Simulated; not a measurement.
```
CELL_PARAMETERS angstrom
6.87429 0.00000 0.00000
-3.43715 5.95331 0.00000
0.00000 0.00000 3.37943
ATOMIC_POSITIONS crystal
Cs 0.66667 0.33333 0.25000
Cs 0.33333 0.66667 0.75000
B 0.08382 0.91618 0.25000
B 0.08382 0.16763 0.25000
B 0.83237 0.91618 0.25000
B 0.16763 0.08382 0.75000
B 0.91618 0.83237 0.75000
B 0.91618 0.08382 0.75000
```

Space group P6₃/mmc; a structure generated by program, which may or may not match a known phase.

All numbers below come from DFT PBE, scalar-relativistic, plane waves, PAW.

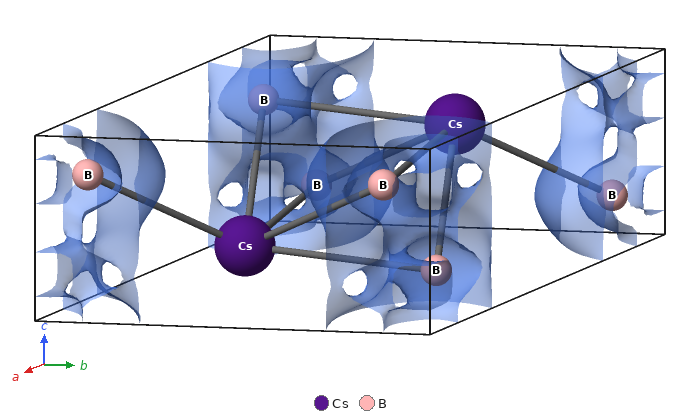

CsB₃. Isosurface of the electron localisation function at 0.6 (blue), seen at an oblique angle. Core shells and regions of very low density are left out. Sticks mark near contacts.

Core electrons are frozen (PAW), and the valence fields are smoothed inside the atomic spheres.

What do the ELF domains correspond to?

The ELF exceeds this value in channels that run through the cell in one direction, counted in one cell of 8 atoms. Regions shared between cells count once.

Values along some short contacts:
B–B (1.73 Å): the ELF peaks at about 0.80 between the atoms. Cs–B (3.42 Å): the ELF peaks at about 0.80 in the valence shell of B, 0.9 Å from its nucleus, and drops to about 0.10 between the two atoms (no localised pair shows between them).

Time and hardware: the PBE cell relaxation behind this (8 atoms in its input) took 1.9 min on one thread of Arm Neoverse N1, with a peak memory of 0.54 GiB. Command: `dft run input.yaml --threads 1 --pin off --max-ram 2048MiB --backend cpu --events-out ev --progress --plain --runs-dir out`. The host was shared, so the time is rough. The program was a development build.
